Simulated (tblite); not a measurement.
# CuAsH3F: polarizability calculation

CuAsH3F (Cu(AsH3)F), computed with GFN1-xTB, R-SCC (tblite 0.8.0).

The geometry comes from this level: GFN2-xTB.

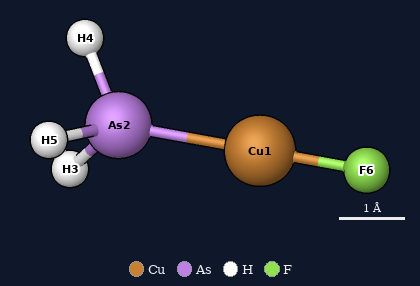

Fig. 1: The input geometry (ball-and-stick view, seen at a tilt; atoms are numbered from 1 in the order of the input). Sticks mark near contacts.

## Input (xtb_job.py)
```python
"""GFN1-xTB finite-field polarizability"""
import json
import numpy as np
from tblite.interface import Calculator
from tblite.library import ffi
from tblite.interface import symbols_to_numbers

symbols = list(map(str, np.loadtxt("input.xyz", skiprows=2, usecols=0, dtype=str, ndmin=1)))
numbers = np.array(symbols_to_numbers(symbols))
positions = np.loadtxt("input.xyz", skiprows=2, usecols=(1, 2, 3), ndmin=2) / 0.529177210903

def dipole(field):
    xtb = Calculator("GFN1-xTB", numbers, positions, charge=0, uhf=0)
    xtb.set("verbosity", 0)
    xtb.set("accuracy", 0.01)
    xtb.add("electric-field", ffi.new("double[3]", list(field)))
    return xtb.singlepoint()

F = 0.001  # field step, atomic units
sp = dipole([0.0, 0.0, 0.0])
alpha = np.array([(dipole(F * v).get('dipole') - dipole(-F * v).get('dipole')) / (2 * F) for v in np.eye(3)])
print(f"E = {sp.get('energy'):.8f} Eh")
print("polarizability tensor (bohr^3)")
for row in alpha:
    print("".join(f"{v:12.4f}" for v in row))
w = np.linalg.eigvalsh((alpha + alpha.T) / 2)
print("principal values", np.round(w, 3), " isotropic %.3f" % w.mean())
out = {k: np.asarray(sp.get(k)).tolist() for k in ("energy", "gradient", "charges", "dipole", "orbital-energies", "orbital-occupations")}
out.update(symbols=symbols, positions=(positions * 0.529177210903).tolist(), alpha=alpha.tolist())
json.dump(out, open("results.json", "w"))
```

## File input.xyz
```
6
start geometry
Cu    -0.001310     0.007030    -1.628010
As     0.002920    -0.010380     0.635010
H      0.785770    -0.976960     1.445190
H     -1.228190    -0.199810     1.441410
H      0.444790     1.153410     1.443210
F     -0.003980     0.026710    -3.336810
```

Machine: 1 thread of Intel Xeon @ 2.50GHz (Skylake/Cascade Lake), 189 GiB of memory available, shared host.

Launched with:
```bash
python xtb_job.py
```

## Output
```
E = -13.64313195 Eh
polarizability tensor (bohr^3)
     62.0827     -0.0611      0.0189
     -0.0611     62.0917     -0.0975
      0.0189     -0.0975     77.2273
principal values [62.026 62.148 77.228]  isotropic 67.134
```

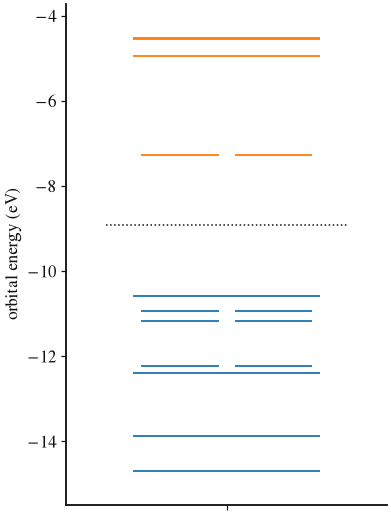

Fig. 2: Orbital energies near the frontier; the dotted line parts filled from empty levels, and levels within 0.02 eV of each other stand side by side. Highest filled −10.58 eV, lowest empty −7.27 eV, 3.31 eV apart.

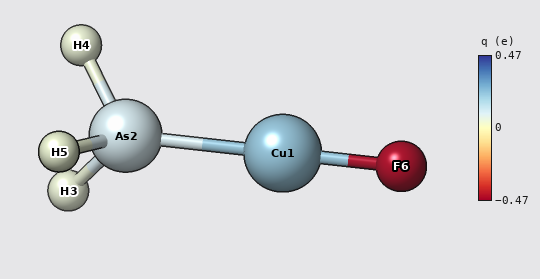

Fig. 3: Mulliken charges, as the colour of each atom (ball-and-stick view, seen at a tilt; atoms are numbered from 1 in the order of the input). By element: Cu +0.22, As +0.10, H +0.04 and F −0.45 e.

## Key numbers

| quantity | value |
| --- | --- |
| outcome | converged |
| total energy | −13.643132 hartree |
| basis functions | 28 |
| largest force | 0.902 eV/Å |
| HOMO | −10.58 eV |
| LUMO | −7.27 eV |
| dipole moment | 7.41 D |
| peak memory | 0.068 GiB |

The tblite run behind this (6 atoms in its input) needed 0.35 s of wall time on one thread of Intel Xeon at 2.5 GHz (Skylake/Cascade Lake). The machine was shared, so the time is rough.
